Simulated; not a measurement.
# What Te2As (built on the sites of a database entry of BiO2) distorts into, part 2 of 3

Aim: this structure of Te2As (built on the sites of a database entry of BiO2) is to be tested for unstable modes, and one is followed downhill.

DFT LDA, scalar-relativistic, plane waves, PAW.

So far, highest frequency on the path or at a solved wavevector (cm⁻¹): step 2 (phonons on a q mesh) 108. Also lowest frequency on the path (cm⁻¹): step 2 -72.5.

The structure was built from a prototype and need not be the compound's stable phase.

## Step 6: Relaxing from the distorted cell

Starting from the lowest point found, all atoms and the cell are let go, so that strain and other modes of the same symmetry can join in.

Input file input.yaml:

```yaml
crystal:
  lattice:
    - [0.0, -3.4682328996, -3.4682328996]
    - [0.0, 3.4682328996, -3.4682328996]
    - [6.9364657992, 0.0, 0.0]
  atoms:
    - { symbol: As, position: [0.5, 0.5, 0.5] }
    - { symbol: As, position: [0.0, 0.0, 0.0] }
    - { symbol: Te, position: [0.0, 0.5, 0.185125464] }
    - { symbol: Te, position: [0.5, 0.0, 0.814874536] }
    - { symbol: Te, position: [0.0, 0.5, 0.685125464] }
    - { symbol: Te, position: [0.5, 0.0, 0.314874536] }
kpoints:
  mp_grid: { grid: [6, 6, 4] }
hamiltonian:
  xc: lda
scf:
  occupations: { method: methfessel_paxton, width: 0.15 }
output:
  forces: true
  stress: true
  eigenvalues: true
relax:
  adjacent_minimum: "off"
  f_tol: 0.002
  max_steps: 120
  cell: { stress_tol: 0.03 }
```

Started as:

```
> dft run input.yaml --threads 8 --pin off --max-ram 14336MiB --backend cpu --events-out ev --progress --plain --runs-dir out
```

Numbers of over 12 decimals in the logs are rounded to 6 here.

What it wrote:

```text
[...]
Crystal: 6 atoms, lattice volume = 166.872 Å³
Basis set: ecut = 420 eV, 3299 PW (Γ)
Bands: 57, of which v1, the nominal top of the filled ones, is band 47 counted from 1 (46 counted from 0)
Symmetry: 16 space group operations
[...]
k-points: 30 of 144
[...]
SCF iter   1: F=—  HF=-36854.406926 eV  |F-HF|=—  |Δ(HF+E_count)|=         —  Δρ=4.75e-3  dr2=2.12e-2  ethr=1.77e-3  ⟨swp⟩=8.2  Hψ=6915  notcnv=0
[...]
SCF iter   6: F=-36854.393984 eV  HF=-36854.393984 eV  |F-HF|=1.96e-8  |Δ(HF+E_count)|=   5.59e-7  S|Δr|=    0.00e0  Δρ=3.03e-6  dr2=1.75e-8  ethr=1.06e-10  ⟨swp⟩=8.5  Hψ=8650  notcnv=0
SCF 1 converged in 6 iterations: F = -36854.393984 eV  dr2 = 1.75e-8
[...]
relax step   1: F+E_penalty+E_count = -36854.39398408 eV  Δ(F+E_penalty+E_count) = +0.000e0 eV  max|allowed force component| = 4.806e-2 eV/Å  Δτ_max = 0.0000 Å  P = +0.564 GPa  Ω = 166.872 Å³  (6 SCF iters, dr2 threshold 1.00e-7 eV, accepted)
Crystal: 6 atoms, lattice volume = 169.369 Å³
Basis set: ecut = 420 eV, 3323 PW (Γ)
[...]
iter 1 solved again at ethr=1.59e-6 eV; its pass at ethr=3.10e-3 eV (dr2=1.49e-3 eV) is discarded
[...]
SCF iter   4: F=-36854.409526 eV  HF=-36854.409527 eV  |F-HF|=2.14e-7  |Δ(HF+E_count)|=   4.73e-6  S|Δr|=    0.00e0  Δρ=1.39e-5  dr2=2.75e-7  ethr=6.38e-10  ⟨swp⟩=8.3  Hψ=7778  notcnv=0
SCF 2 converged in 4 iterations: F = -36854.409526 eV  dr2 = 2.75e-7
relax step   2: F+E_penalty+E_count = -36854.40952636 eV  Δ(F+E_penalty+E_count) = -1.554e-2 eV  max|allowed force component| = 2.472e-3 eV/Å  Δτ_max = 0.0156 Å  P = -0.333 GPa  Ω = 169.369 Å³  energy of the carried Pulay correction = -6.194e-4 eV  (4 SCF iters, dr2 threshold 6.00e-7 eV, accepted)
Crystal: 6 atoms, lattice volume = 173.935 Å³
Basis set: ecut = 420 eV, 3413 PW (Γ)
[...]
SCF iter   5: F=-36854.422836 eV  HF=-36854.422836 eV  |F-HF|=1.41e-7  |Δ(HF+E_count)|=   7.16e-7  S|Δr|=    0.00e0  Δρ=9.50e-6  dr2=1.65e-7  ethr=6.38e-10  ⟨swp⟩=8.1  Hψ=8025  notcnv=0
SCF 3 converged in 5 iterations: F = -36854.422836 eV  dr2 = 1.65e-7
relax step   3: F+E_penalty+E_count = -36854.42283571 eV  Δ(F+E_penalty+E_count) = -1.331e-2 eV  max|allowed force component| = 1.722e-1 eV/Å  Δτ_max = 0.0489 Å  P = -1.670 GPa  Ω = 173.935 Å³  energy of the carried Pulay correction = -1.729e-3 eV  (5 SCF iters, dr2 threshold 6.00e-7 eV, accepted)
[... from here on, the SCF cycles and remarks between the steps are left out ...]
relax step   4: F+E_penalty+E_count = -36854.44154424 eV  Δ(F+E_penalty+E_count) = -1.871e-2 eV  max|allowed force component| = 1.056e-1 eV/Å  Δτ_max = 0.0177 Å  P = -0.984 GPa  Ω = 171.620 Å³  energy of the carried Pulay correction = -1.170e-3 eV  (4 SCF iters, dr2 threshold 6.00e-7 eV, accepted)
relax step   5: F+E_penalty+E_count = -36854.49411536 eV  Δ(F+E_penalty+E_count) = -5.257e-2 eV  max|allowed force component| = 1.043e-1 eV/Å  Δτ_max = 0.0182 Å  P = -0.081 GPa  Ω = 170.123 Å³  energy of the carried Pulay correction = -8.046e-4 eV  (5 SCF iters, dr2 threshold 6.00e-7 eV, accepted)
relax step   6: F+E_penalty+E_count = -36854.55596884 eV  Δ(F+E_penalty+E_count) = -6.185e-2 eV  max|allowed force component| = 2.211e-2 eV/Å  Δτ_max = 0.0496 Å  P = +0.771 GPa  Ω = 170.207 Å³  energy of the carried Pulay correction = -8.253e-4 eV  (5 SCF iters, dr2 threshold 6.00e-7 eV, accepted)
relax step   7: F+E_penalty+E_count = -36854.59328239 eV  Δ(F+E_penalty+E_count) = -3.731e-2 eV  max|allowed force component| = 1.977e-3 eV/Å  Δτ_max = 0.0283 Å  P = +0.378 GPa  Ω = 172.964 Å³  energy of the carried Pulay correction = -1.495e-3 eV  (5 SCF iters, dr2 threshold 6.00e-7 eV, accepted)
relax step   8: F+E_penalty+E_count = -36854.59601601 eV  Δ(F+E_penalty+E_count) = -2.734e-3 eV  max|allowed force component| = 9.936e-3 eV/Å  Δτ_max = 0.0110 Å  P = -0.167 GPa  Ω = 174.998 Å³  energy of the carried Pulay correction = -1.983e-3 eV  (4 SCF iters, dr2 threshold 6.00e-7 eV, accepted)
relax step   9: F+E_penalty+E_count = -36854.59676738 eV  Δ(F+E_penalty+E_count) = -7.514e-4 eV  max|allowed force component| = 1.737e-3 eV/Å  Δτ_max = 0.0022 Å  P = -0.021 GPa  Ω = 174.526 Å³  energy of the carried Pulay correction = -1.870e-3 eV  (4 SCF iters, dr2 threshold 1.22e-7 eV, accepted)
relax step  10: F+E_penalty+E_count = -36854.59681727 eV  Δ(F+E_penalty+E_count) = -4.989e-5 eV  max|allowed force component| = 7.834e-4 eV/Å  Δτ_max = 0.0004 Å  P = +0.004 GPa  Ω = 174.451 Å³  energy of the carried Pulay correction = -1.852e-3 eV  (5 SCF iters, dr2 threshold 3.17e-9 eV, accepted)
relax step  11: F+E_penalty+E_count = -36854.62827039 eV  Δ(F+E_penalty+E_count) = -3.145e-2 eV  max|allowed force component| = 1.280e-3 eV/Å  Δτ_max = 0.0000 Å  P = +0.328 GPa  Ω = 174.451 Å³  stress off target by 9.20e-1 GPa  SCF on the basis re-selected at this cell (its energy is not comparable with the rows above)  (7 SCF iters)
relax step  12: F+E_penalty+E_count = -36854.66075167 eV  Δ(F+E_penalty+E_count) = -3.248e-2 eV  max|allowed force component| = 3.273e-2 eV/Å  Δτ_max = 0.0261 Å  P = +0.401 GPa  Ω = 176.177 Å³  energy of the carried Pulay correction = -3.766e-4 eV  (5 SCF iters, dr2 threshold 6.00e-7 eV, accepted)
relax step  13: F+E_penalty+E_count = -36854.68845328 eV  Δ(F+E_penalty+E_count) = -2.770e-2 eV  max|allowed force component| = 4.175e-2 eV/Å  Δτ_max = 0.0149 Å  P = +0.246 GPa  Ω = 178.274 Å³  energy of the carried Pulay correction = -8.355e-4 eV  (5 SCF iters, dr2 threshold 6.00e-7 eV, accepted)
relax step  14: F+E_penalty+E_count = -36854.70449550 eV  Δ(F+E_penalty+E_count) = -1.604e-2 eV  max|allowed force component| = 3.476e-2 eV/Å  Δτ_max = 0.0015 Å  P = -0.022 GPa  Ω = 180.063 Å³  energy of the carried Pulay correction = -1.221e-3 eV  (5 SCF iters, dr2 threshold 6.00e-7 eV, accepted)
relax step  15: F+E_penalty+E_count = -36854.70707063 eV  Δ(F+E_penalty+E_count) = -2.575e-3 eV  max|allowed force component| = 2.030e-2 eV/Å  Δτ_max = 0.0075 Å  P = -0.122 GPa  Ω = 180.507 Å³  energy of the carried Pulay correction = -1.287e-3 eV  (6 SCF iters, dr2 threshold 8.77e-8 eV, accepted)
relax step  16: F+E_penalty+E_count = -36854.70915421 eV  Δ(F+E_penalty+E_count) = -2.084e-3 eV  max|allowed force component| = 7.010e-3 eV/Å  Δτ_max = 0.0025 Å  P = +0.018 GPa  Ω = 180.022 Å³  energy of the carried Pulay correction = -1.189e-3 eV  (5 SCF iters, dr2 threshold 1.70e-7 eV, accepted)
[...]
relax step  22: F+E_penalty+E_count = -36854.72004462 eV  Δ(F+E_penalty+E_count) = -2.373e-3 eV  max|allowed force component| = 3.946e-3 eV/Å  Δτ_max = 0.0006 Å  P = +0.003 GPa  Ω = 180.968 Å³  energy of the carried Pulay correction = -2.094e-4 eV  (5 SCF iters, dr2 threshold 1.57e-8 eV, accepted)
relax step  23: F+E_penalty+E_count = -36854.73237476 eV  Δ(F+E_penalty+E_count) = -1.233e-2 eV  max|allowed force component| = 6.514e-3 eV/Å  Δτ_max = 0.0009 Å  P = -0.134 GPa  Ω = 181.056 Å³  energy of the carried Pulay correction = -2.244e-4 eV  (5 SCF iters, dr2 threshold 5.48e-8 eV, accepted)
relax step  24: F+E_penalty+E_count = -36854.77005184 eV  Δ(F+E_penalty+E_count) = -3.768e-2 eV  max|allowed force component| = 6.511e-2 eV/Å  Δτ_max = 0.0001 Å  P = -0.218 GPa  Ω = 179.719 Å³  energy of the carried Pulay correction = +8.952e-5 eV  (5 SCF iters, dr2 threshold 2.62e-7 eV, accepted)
relax step  25: F+E_penalty+E_count = -36854.81922265 eV  Δ(F+E_penalty+E_count) = -4.917e-2 eV  max|allowed force component| = 7.305e-2 eV/Å  Δτ_max = 0.0083 Å  P = -0.044 GPa  Ω = 177.762 Å³  energy of the carried Pulay correction = +5.482e-4 eV  (5 SCF iters, dr2 threshold 6.00e-7 eV, accepted)
relax step  26: F+E_penalty+E_count = -36854.86216296 eV  Δ(F+E_penalty+E_count) = -4.294e-2 eV  max|allowed force component| = 5.129e-2 eV/Å  Δτ_max = 0.0124 Å  P = -0.152 GPa  Ω = 176.567 Å³  energy of the carried Pulay correction = +8.323e-4 eV  (5 SCF iters, dr2 threshold 6.00e-7 eV, accepted)
relax step  27: F+E_penalty+E_count = -36854.87450651 eV  Δ(F+E_penalty+E_count) = -1.234e-2 eV  max|allowed force component| = 4.821e-2 eV/Å  Δτ_max = 0.0127 Å  P = +0.344 GPa  Ω = 172.328 Å³  energy of the carried Pulay correction = +1.833e-3 eV  (5 SCF iters, dr2 threshold 4.45e-7 eV, accepted)
relax step  28: F+E_penalty+E_count = -36854.87875408 eV  Δ(F+E_penalty+E_count) = -4.248e-3 eV  max|allowed force component| = 2.962e-2 eV/Å  Δτ_max = 0.0015 Å  P = -0.019 GPa  Ω = 174.260 Å³  energy of the carried Pulay correction = +1.377e-3 eV  (4 SCF iters, dr2 threshold 5.85e-7 eV, accepted)
relax step  29: F+E_penalty+E_count = -36854.87818503 eV  Δ(F+E_penalty+E_count) = +5.691e-4 eV  max|allowed force component| = 4.192e-2 eV/Å  Δτ_max = 0.0049 Å  P = +0.286 GPa  Ω = 174.042 Å³  energy of the carried Pulay correction = +1.427e-3 eV  (5 SCF iters, dr2 threshold 5.48e-8 eV, rejected (line search))
relax step  30: F+E_penalty+E_count = -36854.87906444 eV  Δ(F+E_penalty+E_count) = -3.104e-4 eV  max|allowed force component| = 7.313e-4 eV/Å  Δτ_max = 0.0031 Å  P = -0.008 GPa  Ω = 174.587 Å³  energy of the carried Pulay correction = +1.300e-3 eV  (7 SCF iters, accepted)
relax step  31: F+E_penalty+E_count = -36854.91514992 eV  Δ(F+E_penalty+E_count) = -3.609e-2 eV  max|allowed force component| = 5.733e-4 eV/Å  Δτ_max = 0.0000 Å  P = +0.361 GPa  Ω = 174.587 Å³  stress off target by 1.06e0 GPa  SCF on the basis re-selected at this cell (its energy is not comparable with the rows above)  (7 SCF iters)
relax step  32: F+E_penalty+E_count = -36854.92697056 eV  Δ(F+E_penalty+E_count) = -1.182e-2 eV  max|allowed force component| = 3.970e-2 eV/Å  Δτ_max = 0.0056 Å  P = -0.134 GPa  Ω = 175.523 Å³  energy of the carried Pulay correction = -2.421e-4 eV  (4 SCF iters, dr2 threshold 6.00e-7 eV, accepted)
relax step  33: F+E_penalty+E_count = -36854.93514720 eV  Δ(F+E_penalty+E_count) = -8.177e-3 eV  max|allowed force component| = 3.141e-4 eV/Å  Δτ_max = 0.0105 Å  P = +0.085 GPa  Ω = 174.627 Å³  energy of the carried Pulay correction = -5.403e-5 eV  (5 SCF iters, dr2 threshold 1.83e-7 eV, accepted)
relax step  34: F+E_penalty+E_count = -36854.96194167 eV  Δ(F+E_penalty+E_count) = -2.679e-2 eV  max|allowed force component| = 2.746e-2 eV/Å  Δτ_max = 0.0177 Å  P = +0.237 GPa  Ω = 173.080 Å³  energy of the carried Pulay correction = +2.598e-4 eV  (5 SCF iters, dr2 threshold 5.98e-7 eV, accepted)
relax step  35: F+E_penalty+E_count = -36854.94954245 eV  Δ(F+E_penalty+E_count) = +1.240e-2 eV  max|allowed force component| = 2.483e-2 eV/Å  Δτ_max = 0.0135 Å  P = +0.189 GPa  Ω = 171.850 Å³  energy of the carried Pulay correction = +5.026e-4 eV  (5 SCF iters, dr2 threshold 6.00e-7 eV, rejected (line search))
relax step  36: F+E_penalty+E_count = -36854.96451106 eV  Δ(F+E_penalty+E_count) = -2.569e-3 eV  max|allowed force component| = 3.419e-3 eV/Å  Δτ_max = 0.0023 Å  P = +0.005 GPa  Ω = 173.284 Å³  energy of the carried Pulay correction = +1.978e-4 eV  (8 SCF iters, accepted)
relax step  37: F+E_penalty+E_count = -36854.96440358 eV  Δ(F+E_penalty+E_count) = +1.075e-4 eV  max|allowed force component| = 1.087e-2 eV/Å  Δτ_max = 0.0019 Å  P = -0.029 GPa  Ω = 173.523 Å³  energy of the carried Pulay correction = +1.399e-4 eV  (5 SCF iters, dr2 threshold 7.31e-10 eV, rejected (line search))
relax step  38: F+E_penalty+E_count = -36854.96452667 eV  Δ(F+E_penalty+E_count) = -1.561e-5 eV  max|allowed force component| = 2.727e-4 eV/Å  Δτ_max = 0.0005 Å  P = +0.003 GPa  Ω = 173.293 Å³  energy of the carried Pulay correction = +1.948e-4 eV  (6 SCF iters, accepted)
[...]
SCF iter   6: F=-36854.964569 eV  HF=-36854.964569 eV  |F-HF|=7.28e-12  |Δ(HF+E_count)|=  5.09e-11  S|Δr|=    0.00e0  Δρ=4.53e-8  dr2=1.06e-12  ethr=1.00e-12  ⟨swp⟩=8.1  Hψ=8076  notcnv=0
SCF 39 converged in 6 iterations: F = -36854.964569 eV  dr2 = 1.06e-12
relax step  39: F+E_penalty+E_count = -36854.96456882 eV  Δ(F+E_penalty+E_count) = -4.215e-5 eV  max|allowed force component| = 2.670e-4 eV/Å  Δτ_max = 0.0000 Å  P = -0.001 GPa  Ω = 173.293 Å³  stress off target by 1.21e-2 GPa  SCF on the basis re-selected at this cell (its energy is not comparable with the rows above)  (6 SCF iters)
[...]
SCF converged after 6 iterations
[...]
Free energy (F): -36854.964569 eV
[...]
Internal energy: -36854.971234 eV  (E = F + TS)
E sigma→0 (E₀):  -36854.966235 eV
Entropy (-TS):   0.006665 eV (1.111 meV/atom)
Fermi energy:    9.405827 eV
[...]
--- Forces (eV/Å), atoms counted from 1 ---
  atom   1  As    -0.00000000    -0.00000000     0.00000000
  atom   2  As    -0.00000000     0.00000000     0.00000000
  atom   3  Te    -0.00026704     0.00000000     0.00000000
  atom   4  Te     0.00026704     0.00000000     0.00000000
  atom   5  Te    -0.00026704     0.00000000     0.00000000
  atom   6  Te     0.00026704     0.00000000     0.00000000
  max |Σ_I F_I| component: 1.73e-18 eV/Å
--- Stress (GPa, compression-positive) ---
        0.012067       0.000000       0.000000
        0.000000      -0.006882       0.000000
        0.000000      -0.000000      -0.006882
  P = ⅓ Tr σ = -0.0006 GPa (-0.006 kbar)
--- Band table (eV; the first three rows and the last of 30) ---
  k-point 0: bands = [... 43 lower, 7.9992, 8.1127, 9.9719, 9.9719, 9.9955, 10.4329, 10.7926, 10.7926, ... 6 higher]
  k-point 1: bands = [... 43 lower, 8.2097, 8.5477, 9.5802, 9.5802, 9.6690, 10.6923, 11.2350, 11.2350, ... 6 higher]
  k-point 2: bands = [... 43 lower, 8.4693, 9.1418, 9.1418, 9.2251, 9.2251, 11.0151, 11.0151, 11.7277, ... 6 higher]
  k-point 29: bands = [... 43 lower, 5.5748, 6.2122, 6.2122, 8.6905, 8.6905, 10.1047, 10.1047, 10.1047, ... 6 higher]
--- Relaxed structure (35 steps of the walk, 31 accepted, 4 SCFs on fresh bases) ---
  F+E_penalty+E_count = -36854.96456882 eV   max|allowed force component| = 2.670e-4 eV/Å   (the final SCF, on the basis selected at the relaxed cell)
  cell:  # Å, volume = 173.2928 Å³
    - [0, -2.662785, -2.662785]
    - [0, 2.662785, -2.662785]
    - [12.220202, 0, 0.0]
  atoms:
    - { symbol: As, position: [0.5, 0.5, 0.5] }
    - { symbol: As, position: [0, 0, 0] }
    - { symbol: Te, position: [0.0, 0.5, 0.160211] }
    - { symbol: Te, position: [0.5, 0.0, 0.839789] }
    - { symbol: Te, position: [0.0, 0.5, 0.660211] }
    - { symbol: Te, position: [0.5, 0.0, 0.339789] }
```

The job ended after 99 s (8 threads of Arm Neoverse V1, shared host; peak memory 0.81 GiB).

Relaxation path (22 of 39):

| step | energy less that of the first step (eV) | largest force component (eV/Å) | pressure (GPa) | volume (Å³) |
| --- | --- | --- | --- | --- |
| 1 | 0.0000 | 0.0481 | 0.56 | 166.87 |
| 3 | -0.0289 | 0.1722 | -1.67 | 173.94 |
| 5 | -0.1001 | 0.1043 | -0.08 | 170.12 |
| 6 | -0.1620 | 0.0221 | 0.77 | 170.21 |
| 8 | -0.2020 | 0.0099 | -0.17 | 175.00 |
| 10 | -0.2028 | 0.0008 | 0.00 | 174.45 |
| 12 | -0.2668 | 0.0327 | 0.40 | 176.18 |
| 14 | -0.3105 | 0.0348 | -0.02 | 180.06 |
| 15 | -0.3131 | 0.0203 | -0.12 | 180.51 |
| 17 | -0.3152 | 0.0080 | -0.02 | 180.05 |
| 19* | -0.3208 | 0.0003 | 0.06 | 180.03 |
| 21 | -0.3237 | 0.0022 | 0.01 | 180.78 |
| 23 | -0.3384 | 0.0065 | -0.13 | 181.06 |
| 25 | -0.4252 | 0.0731 | -0.04 | 177.76 |
| 26 | -0.4682 | 0.0513 | -0.15 | 176.57 |
| 28 | -0.4848 | 0.0296 | -0.02 | 174.26 |
| 30 | -0.4851 | 0.0007 | -0.01 | 174.59 |
| 32 | -0.5330 | 0.0397 | -0.13 | 175.52 |
| 34 | -0.5680 | 0.0275 | 0.24 | 173.08 |
| 35 | -0.5556 | 0.0248 | 0.19 | 171.85 |
| 37 | -0.5704 | 0.0109 | -0.03 | 173.52 |
| 39* | -0.5706 | 0.0003 | 0.00 | 173.29 |

Relaxation steps marked * repeat the geometry before them on a plane-wave basis chosen anew for their cell, so energy and pressure can jump there. Other such steps can lie between the rows shown. Relaxation steps 17, 29, 35, 37 were tried and not accepted.

The run keeps the 16 symmetry operations that it works with, so distortions that break them were not tested.

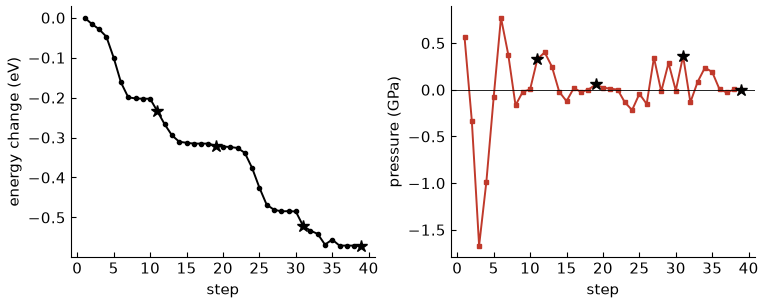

Energy and pressure along the relaxation. Stars mark steps on a basis chosen anew.

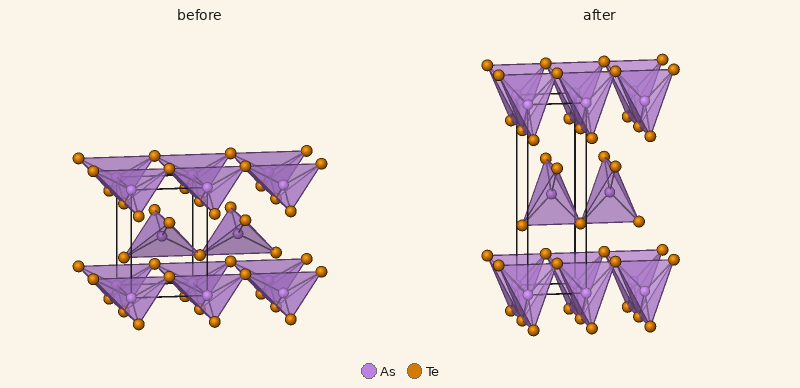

Before and after, at one scale.

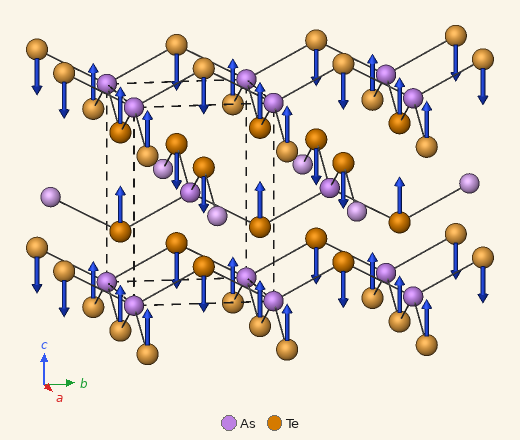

Displacements in the relaxation, exaggerated, measured against the changing cell; the longest in the cell stands for 0.30 Å. 1×2×1 cells are drawn. Some periodic images of atoms are drawn too.

| cell as run | before | after | change |
| --- | --- | --- | --- |
| a (Å) | 4.905 | 3.766 | -23.2 % |
| b (Å) | 4.905 | 3.766 | -23.2 % |
| c (Å) | 6.936 | 12.220 | +76.2 % |
| volume (Å³/atom) | 27.81 | 28.88 | +3.8 % |

The atoms that moved most (Å, as changes of fractional coordinates times the final cell):

| atom | dx | dy | dz | length |
| --- | --- | --- | --- | --- |
| Te6 | 0.304 | 0.000 | 0.000 | 0.304 |
| Te4 | 0.304 | 0.000 | 0.000 | 0.304 |
| Te3 | -0.304 | 0.000 | 0.000 | 0.304 |
| Te5 | -0.304 | 0.000 | 0.000 | 0.304 |

Final coordinates:

```xyz
6
Lattice="0.0000 -2.6628 -2.6628 0.0000 2.6628 -2.6628 12.2202 0.0000 0.0000" Properties=species:S:1:pos:R:3 pbc="T T T"
As    6.1101    0.0000   -2.6628
As    0.0000    0.0000    0.0000
Te    1.9578    1.3314   -1.3314
Te   10.2624   -1.3314   -1.3314
Te    8.0679    1.3314   -1.3314
Te    4.1523   -1.3314   -1.3314
```

Numbers from this step:

```
pressure        : -5.66e-4 GPa
volume per atom : 28.88 Å³
```

The distorted start has space group P4_2/nmc; the relaxation ends in P4_2/nmc.

(Continued in part 3 of 3.)

[Logs are printed without paths, hosts, clocks, repeated set-up lines and the standing remarks that a program may print on its own settings, such as how far it seeks lower states.]

[Hosts, paths, dates, database ids (printed as entryN), source tags and the programs' standing remarks are cut or masked in the printed files.]
